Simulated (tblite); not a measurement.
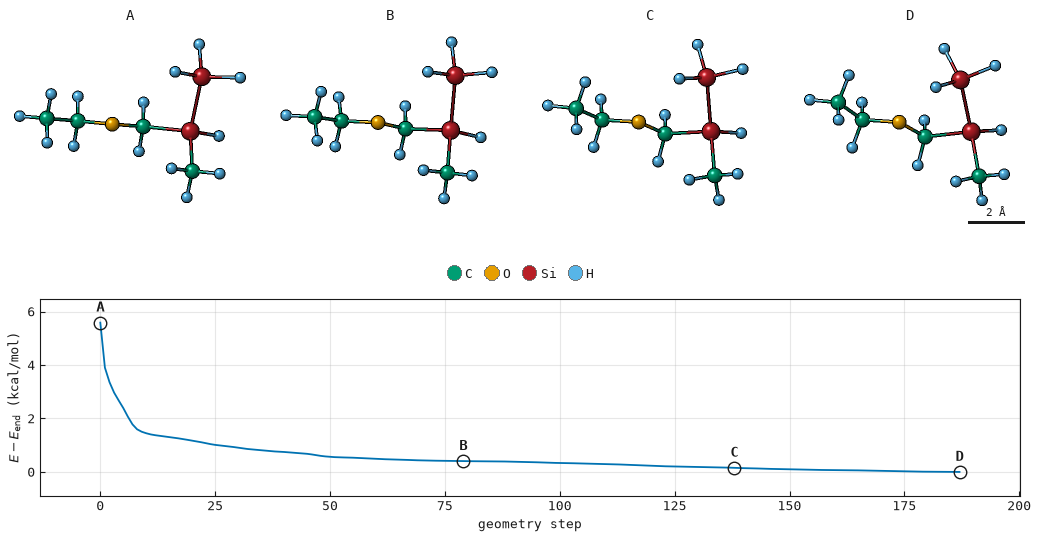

Frames of a relaxation of C4H14OSi2, marked on the history of the run. The picture is a ball-and-stick view, seen from a free direction.

The calculation used GFN2-xTB geometry optimisation, gas phase (tblite 0.8.0). 

Question: What happens along the run?

Answer: After 187 geometry steps the energy has fallen by 5.58 kcal/mol. The largest move after the best rigid fit is that of an H atom, 1.30 Å. By element the largest moves are H 1.30 Å, Si 0.79 Å, C 0.71 Å, O 0.29 Å. Among the contacts that change: C–Si 1.852 → 1.906 Å, C–Si 1.881 → 1.916 Å, H–Si 1.488 → 1.466 Å, C–H 1.107 → 1.087 Å. Among the angles between lasting bonds that change: O–C–Si 115.8° → 102.1°, Si–Si–H 109.4° → 118.9°, Si–C–H 107.2° → 114.7°. Among other motions, groups turn about C–Si by about 30°. From step 0 to 79: an H atom moves most (0.41 Å), energy −5.18 kcal/mol. From step 79 to 138: an H atom moves most (0.55 Å), energy −0.25 kcal/mol. From step 138 to 187: an H atom moves most (0.51 Å), energy −0.15 kcal/mol.

```json
{"step": "0", "E − E(0), kcal/mol": "0.00"}
{"step": "1", "E − E(0), kcal/mol": "-1.68"}
{"step": "2", "E − E(0), kcal/mol": "-2.23"}
{"step": "3", "E − E(0), kcal/mol": "-2.62"}
{"step": "4", "E − E(0), kcal/mol": "-2.91"}
{"step": "5", "E − E(0), kcal/mol": "-3.19"}
{"step": "6", "E − E(0), kcal/mol": "-3.52"}
{"step": "7", "E − E(0), kcal/mol": "-3.80"}
{"step": "8", "E − E(0), kcal/mol": "-3.99"}
{"step": "9", "E − E(0), kcal/mol": "-4.08"}
{"step": "10", "E − E(0), kcal/mol": "-4.14"}
{"step": "19", "E − E(0), kcal/mol": "-4.38"}
{"step": "29", "E − E(0), kcal/mol": "-4.65"}
{"step": "38", "E − E(0), kcal/mol": "-4.82"}
{"step": "47", "E − E(0), kcal/mol": "-4.96"}
{"step": "57", "E − E(0), kcal/mol": "-5.07"}
{"step": "66", "E − E(0), kcal/mol": "-5.13"}
{"step": "75", "E − E(0), kcal/mol": "-5.17"}
{"step": "85", "E − E(0), kcal/mol": "-5.19"}
{"step": "94", "E − E(0), kcal/mol": "-5.22"}
{"step": "103", "E − E(0), kcal/mol": "-5.26"}
{"step": "112", "E − E(0), kcal/mol": "-5.30"}
{"step": "122", "E − E(0), kcal/mol": "-5.37"}
{"step": "131", "E − E(0), kcal/mol": "-5.40"}
{"step": "140", "E − E(0), kcal/mol": "-5.44"}
{"step": "150", "E − E(0), kcal/mol": "-5.48"}
{"step": "159", "E − E(0), kcal/mol": "-5.51"}
{"step": "168", "E − E(0), kcal/mol": "-5.54"}
{"step": "178", "E − E(0), kcal/mol": "-5.57"}
{"step": "187", "E − E(0), kcal/mol": "-5.58"}
```

Time and hardware: the GFN2-xTB geometry optimisation behind this (21 atoms in its input) needed 2.6 s (wall time) on one thread of Arm Neoverse N1, with a peak memory of 0.18 GiB. The host was shared, so the time is rough.
